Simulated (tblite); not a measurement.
Run report: C3H5N3OSi, geometry relaxation (part 1 of 4)

The run: geometry relaxation of C3H5N3OSi. Method and program: GFN2-xTB geometry optimisation, gas phase (tblite 0.8.0).

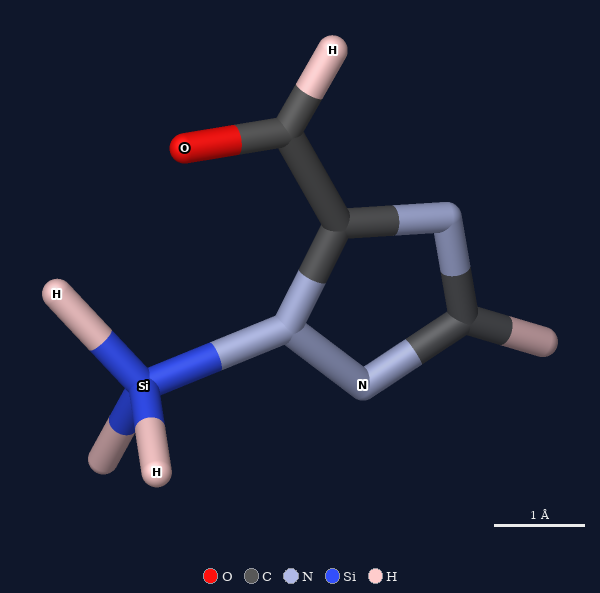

*The structure as given in the input (stick view, seen at a tilt).*

Bond lengths as drawn: C–C 1.47 Å, C–H 1.08 to 1.10 Å, C–N 1.34 to 1.36 Å, C–O 1.24 Å, H–Si 1.45 to 1.48 Å, N–N 1.34 Å and N–Si 1.78 Å.

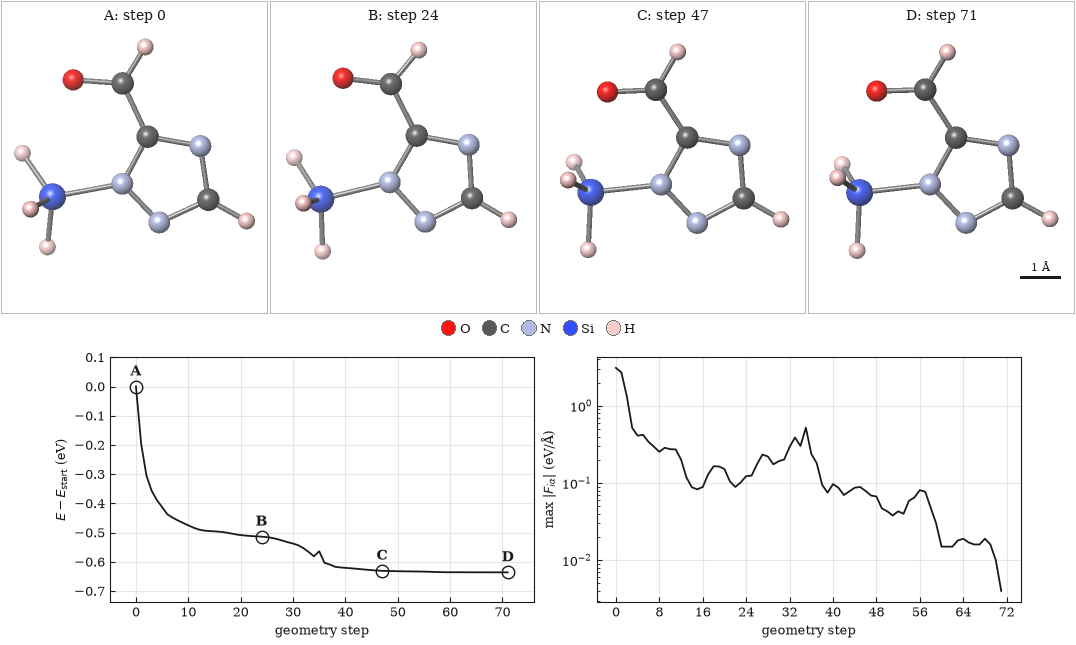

*Frames of the relaxation (ball-and-stick view, seen on its broad side) above the curves, on which the letters mark them (steps are counted from 0).*

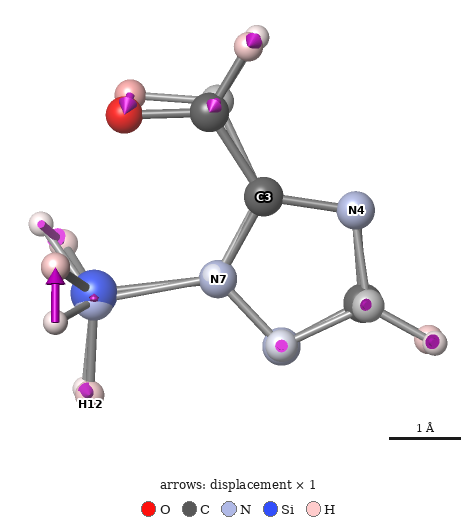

*Start (faint) and end (solid) with the displacements as pink arrows, at true length (ball-and-stick view, seen on its broad side). The two geometries are laid on each other by the best rigid fit.*

H13 moves most after the best rigid fit: 0.79 Å. Largest moves by element: H 0.79 Å, O 0.36 Å, C 0.28 Å, N 0.16 Å, Si 0.11 Å. Among the contacts that change: C2–C3 1.471 → 1.434 Å, C5–N6 1.357 → 1.323 Å, O1–C2 1.244 → 1.214 Å, C5–H10 1.097 → 1.071 Å. Among the angles that change: H11–Si8–H13 109.5° → 119.4°, C2–C3–N7 126.5° → 118.5°, N4–C5–N6 106.4° → 113.9°. Over 71 geometry steps the energy falls by 0.636 eV. Largest force component: 3.1 eV/Å at the start, 0.004 eV/Å at the end. (Atoms are counted from 1 in the order of the input.)

The input and output of the run follow.

The input
```
{"job": {"kind": "relax", "xc": "GFN2-xTB", "basis": "xTB"}, "charge": 0, "multiplicity": 1}
O     -1.359600     1.999900     0.043900
C     -0.120400     2.002200    -0.062400
C      0.603400     0.721200    -0.071200
N      1.934300     0.583100    -0.183500
C      2.234700    -0.741900    -0.156500
N      1.052000    -1.400500    -0.057600
N      0.058400    -0.504500    -0.004300
Si    -1.658500    -0.957800     0.149600
H      0.375100     2.955300    -0.114500
H      3.227500    -1.203300    -0.224900
H     -2.570500     0.039400    -0.377800
H     -1.792900    -2.266000    -0.530500
H     -1.988000    -1.226700     1.571900
```

The first line tells a small driver script what to run in tblite; the rest is the geometry in Å.

Launched with:
```bash
OMP_NUM_THREADS=1 python <driver script> task.json out
```

Output
```
step      E/eV     max force
  0    -640.14303    3.240
  1    -640.33914    2.721
  2    -640.44735    1.469
  3    -640.50003    0.566
  4    -640.53163    0.427
  5    -640.55588    0.483
  6    -640.58045    0.397
  7    -640.59174    0.382
  8    -640.60123    0.304
  9    -640.60976    0.313
 10    -640.61813    0.363
 11    -640.62607    0.345
 12    -640.63240    0.230
 13    -640.63602    0.136
 14    -640.63762    0.102
 15    -640.63860    0.099
 16    -640.63995    0.110
 17    -640.64215    0.170
 18    -640.64529    0.194
 19    -640.64874    0.178
 20    -640.65146    0.165
 21    -640.65325    0.119
 22    -640.65463    0.120
 23    -640.65573    0.112
 24    -640.65681    0.135
 25    -640.65842    0.138
 26    -640.66109    0.208
 27    -640.66520    0.272
 28    -640.67049    0.246
 29    -640.67577    0.184
 30    -640.68036    0.207
 31    -640.68628    0.229
 32    -640.69632    0.373
 33    -640.70943    0.444
 34    -640.72401    0.408
 35    -640.70663    0.628
 36    -640.74622    0.265
 37    -640.75198    0.210
 38    -640.75973    0.106
 39    -640.76205    0.101
 40    -640.76347    0.111
 41    -640.76488    0.105
 42    -640.76648    0.097
 43    -640.76816    0.105
 44    -640.76977    0.102
 45    -640.77136    0.098
 46    -640.77274    0.094
 47    -640.77361    0.071
 48    -640.77415    0.068
 49    -640.77460    0.054
 50    -640.77501    0.055
 51    -640.77534    0.041
 52    -640.77558    0.043
 53    -640.77581    0.044
 54    -640.77608    0.062
 55    -640.77643    0.067
 56    -640.77691    0.083
 57    -640.77752    0.086
 58    -640.77809    0.063
 59    -640.77840    0.031
 60    -640.77850    0.020
 61    -640.77854    0.017
 62    -640.77857    0.017
 63    -640.77863    0.019
 64    -640.77869    0.020
 65    -640.77873    0.018
 66    -640.77876    0.017
 67    -640.77879    0.016
 68    -640.77882    0.020
 69    -640.77886    0.017
 70    -640.77888    0.011
 71    -640.77889    0.004
```

Trajectory as extended XYZ (Å, eV, eV/Å), 61 of the 72 frames kept, from step=0 to step=71
```
13
Properties=species:S:1:pos:R:3:forces:R:3 step=0 energy=-640.14303
O    -1.3596    1.9999    0.0439    2.0940   0.0550  -0.0910
C    -0.1204    2.0022   -0.0624   -2.6310  -1.4050   0.4030
C     0.6034    0.7212   -0.0712    1.6940   0.6900  -0.2870
N     1.9343    0.5831   -0.1835    0.8820   0.5470   0.0770
C     2.2347   -0.7419   -0.1565   -3.1060   0.9210   0.0560
N     1.0520   -1.4005   -0.0576    0.6940  -0.6420   0.0230
N     0.0584   -0.5045   -0.0043    0.4090  -0.5660   0.0080
Si   -1.6585   -0.9578    0.1496   -0.5950  -0.7770   0.2990
H     0.3751    2.9553   -0.1145    0.7960   0.1540  -0.1450
H     3.2275   -1.2033   -0.2249   -1.0370   0.4940   0.0760
H    -2.5705    0.0394   -0.3778    0.1700  -0.0730  -0.1970
H    -1.7929   -2.2660   -0.5305    0.2610   0.3550   0.0240
H    -1.9880   -1.2267    1.5719    0.3690   0.2480  -0.2460
13
Properties=species:S:1:pos:R:3:forces:R:3 step=1 energy=-640.33914
O    -1.3297    2.0007    0.0426   -2.6510  -0.1170   0.3150
C    -0.1579    1.9821   -0.0566    2.7180  -0.0840  -0.1040
C     0.6276    0.7311   -0.0753    0.5530  -0.1370  -0.1290
N     1.9469    0.5909   -0.1824    0.3160   0.8390   0.0580
C     2.1904   -0.7288   -0.1557   -0.1150  -0.0480  -0.0890
N     1.0619   -1.4097   -0.0572   -0.3270  -0.4820   0.0710
N     0.0642   -0.5126   -0.0041    0.2000   0.0770  -0.0020
Si   -1.6670   -0.9689    0.1539   -0.1520  -0.4160   0.1460
H     0.3864    2.9575   -0.1166    0.3810  -0.6190  -0.0890
H     3.2127   -1.1962   -0.2238   -1.6010   0.7300   0.1100
H    -2.5680    0.0384   -0.3806    0.1730  -0.0950  -0.1670
H    -1.7892   -2.2609   -0.5302    0.2120   0.1570  -0.0630
H    -1.9828   -1.2232    1.5684    0.2920   0.1970  -0.0570
13
Properties=species:S:1:pos:R:3:forces:R:3 step=2 energy=-640.44735
O    -1.3495    1.9996    0.0458    0.4920  -0.2150   0.0700
C    -0.1401    1.9737   -0.0557   -0.2680   0.1370   0.0990
C     0.6430    0.7331   -0.0783   -0.1890  -0.1960  -0.0160
N     1.9552    0.6036   -0.1813    0.2520   0.2240   0.0350
C     2.1727   -0.7245   -0.1564    0.6280  -0.0060  -0.1010
N     1.0617   -1.4187   -0.0563   -0.5370   0.0050   0.0530
N     0.0687   -0.5147   -0.0041    0.0130   0.1700   0.0060
Si   -1.6719   -0.9778    0.1572    0.0260  -0.0600   0.0220
H     0.3951    2.9511   -0.1184    0.2860  -0.6440  -0.0690
H     3.1886   -1.1851   -0.2221   -1.3400   0.5950   0.0870
H    -2.5651    0.0369   -0.3836    0.1910  -0.1480  -0.1440
H    -1.7853   -2.2572   -0.5308    0.1940  -0.0140  -0.1320
H    -1.9774   -1.2196    1.5664    0.2520   0.1520   0.0900
13
Properties=species:S:1:pos:R:3:forces:R:3 step=4 energy=-640.53163
O    -1.3441    1.9900    0.0519    0.3120  -0.1130   0.1040
C    -0.1373    1.9674   -0.0509   -0.1150  -0.1730   0.0270
C     0.6487    0.7307   -0.0811   -0.2310   0.1160   0.0640
N     1.9684    0.6140   -0.1788   -0.4110  -0.1150   0.0180
C     2.1604   -0.7142   -0.1592   -0.3150   0.2030   0.0400
N     1.0497   -1.4181   -0.0545   -0.1720   0.3020  -0.0180
N     0.0706   -0.5094   -0.0038   -0.2710   0.1830   0.0140
Si   -1.6734   -0.9860    0.1601    0.1920   0.1180  -0.0530
H     0.4160    2.9202   -0.1230    0.2860  -0.2790  -0.0570
H     3.1258   -1.1572   -0.2180    0.2080  -0.1330  -0.0180
H    -2.5543    0.0290   -0.3927    0.1280  -0.1150  -0.1490
H    -1.7733   -2.2558   -0.5376    0.1800  -0.1040  -0.1390
H    -1.9617   -1.2100    1.5699    0.2090   0.1100   0.1680
13
Properties=species:S:1:pos:R:3:forces:R:3 step=5 energy=-640.55588
O    -1.3382    1.9839    0.0567   -0.0260  -0.0350   0.1370
C    -0.1356    1.9618   -0.0489    0.0690  -0.1190  -0.0030
C     0.6451    0.7321   -0.0806   -0.2240   0.0970   0.0760
N     1.9636    0.6149   -0.1775   -0.3970   0.1580  -0.0030
C     2.1493   -0.7061   -0.1593   -0.1950  -0.0200   0.0500
N     1.0416   -1.4107   -0.0544   -0.2340   0.1350  -0.0160
N     0.0651   -0.5031   -0.0033   -0.2650   0.1260   0.0100
Si   -1.6693   -0.9861    0.1599    0.1150   0.0110  -0.0140
H     0.4298    2.9025   -0.1259    0.2680  -0.1140  -0.0560
H     3.1080   -1.1502   -0.2170    0.4220  -0.2330  -0.0330
H    -2.5475    0.0235   -0.3993    0.0780  -0.0740  -0.1630
H    -1.7649   -2.2578   -0.5433    0.1820  -0.0420  -0.0820
H    -1.9514   -1.2041    1.5750    0.2070   0.1090   0.0980
13
Properties=species:S:1:pos:R:3:forces:R:3 step=6 energy=-640.58045
O    -1.3317    1.9761    0.0653   -0.3410   0.1010   0.1640
C    -0.1327    1.9543   -0.0465    0.1130   0.0810  -0.0120
C     0.6350    0.7347   -0.0783   -0.0610   0.0000   0.0570
N     1.9511    0.6200   -0.1761   -0.2490   0.2000  -0.0100
C     2.1345   -0.6987   -0.1585    0.0440  -0.1300   0.0320
N     1.0267   -1.3994   -0.0545   -0.2040  -0.1080  -0.0130
N     0.0534   -0.4932   -0.0026   -0.1660   0.0160   0.0030
Si   -1.6627   -0.9864    0.1596   -0.0800  -0.1330   0.0420
H     0.4515    2.8790   -0.1305    0.2010   0.0620  -0.0570
H     3.0944   -1.1462   -0.2163    0.3420  -0.2000  -0.0290
H    -2.5380    0.0156   -0.4107    0.0220  -0.0360  -0.1710
H    -1.7511   -2.2607   -0.5514    0.1830   0.0400  -0.0040
H    -1.9348   -1.1947    1.5828    0.1970   0.1060  -0.0020
13
Properties=species:S:1:pos:R:3:forces:R:3 step=7 energy=-640.59174
O    -1.3315    1.9741    0.0721   -0.2960   0.1860   0.1540
C    -0.1323    1.9529   -0.0454    0.0050   0.1490   0.0090
C     0.6285    0.7356   -0.0761   -0.0790  -0.0030   0.0370
N     1.9411    0.6239   -0.1756   -0.0160   0.0630  -0.0080
C     2.1285   -0.6967   -0.1576    0.0650  -0.1580   0.0170
N     1.0166   -1.3948   -0.0548   -0.0550  -0.1390  -0.0170
N     0.0449   -0.4880   -0.0022   -0.0490  -0.0730  -0.0020
Si   -1.6610   -0.9885    0.1600   -0.1780  -0.1500   0.0450
H     0.4652    2.8684   -0.1337    0.1180   0.1170  -0.0550
H     3.0931   -1.1474   -0.2165    0.1370  -0.1030  -0.0160
H    -2.5330    0.0110   -0.4191    0.0010  -0.0320  -0.1620
H    -1.7413   -2.2617   -0.5555    0.1720   0.0460   0.0220
H    -1.9234   -1.1884    1.5867    0.1750   0.0960  -0.0230
13
Properties=species:S:1:pos:R:3:forces:R:3 step=8 energy=-640.60123
O    -1.3347    1.9764    0.0804   -0.1120   0.2540   0.1240
C    -0.1341    1.9548   -0.0441   -0.1260   0.1640   0.0410
C     0.6210    0.7366   -0.0737    0.0030  -0.0400   0.0040
N     1.9332    0.6264   -0.1753    0.0680  -0.1160   0.0110
C     2.1244   -0.6978   -0.1566    0.0580  -0.0800  -0.0060
N     1.0084   -1.3931   -0.0555    0.0570  -0.1280  -0.0160
N     0.0373   -0.4855   -0.0020    0.0420  -0.1160  -0.0050
Si   -1.6631   -0.9925    0.1610   -0.1830  -0.0910   0.0160
H     0.4780    2.8625   -0.1373    0.0010   0.1100  -0.0470
H     3.0950   -1.1506   -0.2169   -0.0820  -0.0040  -0.0010
H    -2.5290    0.0066   -0.4289   -0.0120  -0.0370  -0.1440
H    -1.7301   -2.2618   -0.5584    0.1490   0.0040   0.0220
H    -1.9109   -1.1816    1.5896    0.1360   0.0790   0.0000
13
Properties=species:S:1:pos:R:3:forces:R:3 step=9 energy=-640.60976
O    -1.3397    1.9838    0.0903    0.0860   0.2870   0.0900
C    -0.1382    1.9594   -0.0420   -0.1450   0.0830   0.0630
C     0.6149    0.7367   -0.0714   -0.0400  -0.0270  -0.0150
N     1.9267    0.6261   -0.1747    0.1360  -0.1940   0.0250
C     2.1214   -0.6999   -0.1557    0.0020  -0.0420  -0.0220
N     1.0023   -1.3941   -0.0565    0.1300  -0.0770  -0.0140
N     0.0312   -0.4856   -0.0018    0.0830  -0.1260  -0.0070
Si   -1.6684   -0.9977    0.1621   -0.0920   0.0050  -0.0260
H     0.4894    2.8596   -0.1415   -0.1220   0.0740  -0.0340
H     3.0957   -1.1538   -0.2174   -0.2160   0.0590   0.0100
H    -2.5257    0.0020   -0.4407   -0.0240  -0.0400  -0.1210
H    -1.7170   -2.2620   -0.5607    0.1160  -0.0600   0.0090
H    -1.8971   -1.1739    1.5923    0.0860   0.0580   0.0420
13
Properties=species:S:1:pos:R:3:forces:R:3 step=11 energy=-640.62607
O    -1.3474    2.0155    0.1158    0.2730   0.2070   0.0410
C    -0.1478    1.9702   -0.0345    0.0230  -0.0920   0.0540
C     0.6023    0.7347   -0.0679   -0.0330  -0.0440  -0.0220
N     1.9175    0.6191   -0.1719    0.0070  -0.0810   0.0350
C     2.1133   -0.7064   -0.1552   -0.0830   0.0340  -0.0240
N     0.9949   -1.4015   -0.0591    0.0460   0.0030  -0.0080
N     0.0229   -0.4920   -0.0020    0.0350  -0.0410  -0.0140
Si   -1.6808   -1.0071    0.1623    0.1530   0.1090  -0.0670
H     0.5038    2.8572   -0.1518   -0.2510   0.0010  -0.0030
H     3.0864   -1.1579   -0.2179   -0.1560   0.0350   0.0070
H    -2.5206   -0.0096   -0.4716   -0.0330  -0.0380  -0.0620
H    -1.6842   -2.2669   -0.5646    0.0360  -0.1240   0.0200
H    -1.8647   -1.1548    1.6006   -0.0180   0.0300   0.0440
13
Properties=species:S:1:pos:R:3:forces:R:3 step=12 energy=-640.63240
O    -1.3462    2.0346    0.1275    0.2020   0.1010   0.0440
C    -0.1494    1.9729   -0.0302    0.0950  -0.0990   0.0270
C     0.5972    0.7324   -0.0672    0.0140  -0.0530  -0.0080
N     1.9145    0.6149   -0.1698   -0.0870   0.0280   0.0240
C     2.1086   -0.7089   -0.1557   -0.0780   0.0450  -0.0110
N     0.9932   -1.4057   -0.0604   -0.0440   0.0190  -0.0110
N     0.0209   -0.4962   -0.0025   -0.0080   0.0160  -0.0210
Si   -1.6828   -1.0088    0.1609    0.1780   0.0680  -0.0530
H     0.5028    2.8571   -0.1560   -0.1850   0.0000   0.0020
H     3.0784   -1.1587   -0.2179   -0.0260  -0.0200  -0.0020
H    -2.5197   -0.0152   -0.4859   -0.0180  -0.0420  -0.0320
H    -1.6698   -2.2717   -0.5653    0.0050  -0.0890   0.0530
H    -1.8519   -1.1463    1.6047   -0.0490   0.0280  -0.0120
13
Properties=species:S:1:pos:R:3:forces:R:3 step=13 energy=-640.63602
O    -1.3424    2.0475    0.1348    0.0750   0.0060   0.0600
C    -0.1481    1.9730   -0.0273    0.1150  -0.0720   0.0050
C     0.5951    0.7298   -0.0671   -0.0200   0.0070   0.0090
N     1.9117    0.6129   -0.1682   -0.0540   0.0770   0.0060
C     2.1052   -0.7097   -0.1562   -0.0370   0.0060   0.0000
N     0.9917   -1.4081   -0.0613   -0.0640   0.0180  -0.0190
N     0.0202   -0.4985   -0.0032   -0.0420   0.0340  -0.0240
Si   -1.6808   -1.0086    0.1592    0.1180   0.0090  -0.0310
H     0.4980    2.8576   -0.1583   -0.0690   0.0220  -0.0050
H     3.0731   -1.1593   -0.2179    0.0400  -0.0440  -0.0070
H    -2.5198   -0.0190   -0.4942    0.0020  -0.0480  -0.0120
H    -1.6621   -2.2760   -0.5644   -0.0060  -0.0460   0.0790
H    -1.8463   -1.1412    1.6064   -0.0580   0.0310  -0.0610
13
Properties=species:S:1:pos:R:3:forces:R:3 step=14 energy=-640.63762
O    -1.3388    2.0526    0.1387   -0.0030  -0.0430   0.0710
C    -0.1457    1.9717   -0.0261    0.0600   0.0050   0.0020
C     0.5937    0.7289   -0.0669    0.0190   0.0090   0.0080
N     1.9100    0.6131   -0.1674   -0.0300   0.0480   0.0000
C     2.1033   -0.7098   -0.1565   -0.0050   0.0010   0.0030
N     0.9903   -1.4084   -0.0620   -0.0490   0.0150  -0.0250
N     0.0193   -0.4988   -0.0040   -0.0210   0.0380  -0.0270
Si   -1.6777   -1.0080    0.1577    0.0290  -0.0290  -0.0160
H     0.4945    2.8582   -0.1592    0.0110   0.0350  -0.0130
H     3.0712   -1.1601   -0.2180    0.0350  -0.0370  -0.0060
H    -2.5198   -0.0214   -0.4975    0.0150  -0.0500  -0.0070
H    -1.6593   -2.2788   -0.5624   -0.0060  -0.0250   0.0880
H    -1.8454   -1.1387    1.6059   -0.0560   0.0330  -0.0780
13
Properties=species:S:1:pos:R:3:forces:R:3 step=15 energy=-640.63860
O    -1.3364    2.0542    0.1420   -0.0290  -0.0600   0.0730
C    -0.1438    1.9713   -0.0253    0.0080   0.0460   0.0070
C     0.5932    0.7285   -0.0666    0.0120   0.0350   0.0040
N     1.9085    0.6137   -0.1670    0.0290   0.0080  -0.0020
C     2.1022   -0.7096   -0.1566    0.0160  -0.0120   0.0010
N     0.9886   -1.4079   -0.0629   -0.0120   0.0130  -0.0290
N     0.0185   -0.4981   -0.0049   -0.0080   0.0260  -0.0250
Si   -1.6754   -1.0082    0.1566   -0.0280  -0.0380  -0.0110
H     0.4929    2.8589   -0.1600    0.0490   0.0400  -0.0180
H     3.0707   -1.1611   -0.2182    0.0020  -0.0180  -0.0040
H    -2.5194   -0.0237   -0.4993    0.0170  -0.0460  -0.0100
H    -1.6580   -2.2808   -0.5598   -0.0020  -0.0270   0.0830
H    -1.8461   -1.1367    1.6042   -0.0540   0.0330  -0.0680
13
Properties=species:S:1:pos:R:3:forces:R:3 step=17 energy=-640.64215
O    -1.3295    2.0574    0.1612   -0.0250  -0.0700   0.0570
C    -0.1384    1.9740   -0.0212   -0.1280   0.1070   0.0340
C     0.5922    0.7304   -0.0656    0.0390   0.0610  -0.0240
N     1.9058    0.6151   -0.1654    0.1300  -0.0940   0.0040
C     2.0987   -0.7101   -0.1571    0.0410  -0.0110  -0.0160
N     0.9823   -1.4058   -0.0685    0.0690   0.0160  -0.0330
N     0.0148   -0.4941   -0.0102    0.0460   0.0090  -0.0170
Si   -1.6707   -1.0117    0.1517   -0.1130  -0.0150  -0.0070
H     0.4920    2.8644   -0.1647    0.0800   0.0190  -0.0200
H     3.0678   -1.1662   -0.2190   -0.0780   0.0300   0.0030
H    -2.5168   -0.0358   -0.5090   -0.0100  -0.0020  -0.0450
H    -1.6514   -2.2913   -0.5444    0.0070  -0.0750   0.0380
H    -1.8510   -1.1260    1.5946   -0.0580   0.0250   0.0260
```

Timing: the GFN2-xTB geometry optimisation behind this (13 atoms in its input) took 0.44 s of wall time on one thread of Arm Neoverse V1, with a peak memory of 0.18 GiB. The host was shared with other jobs.
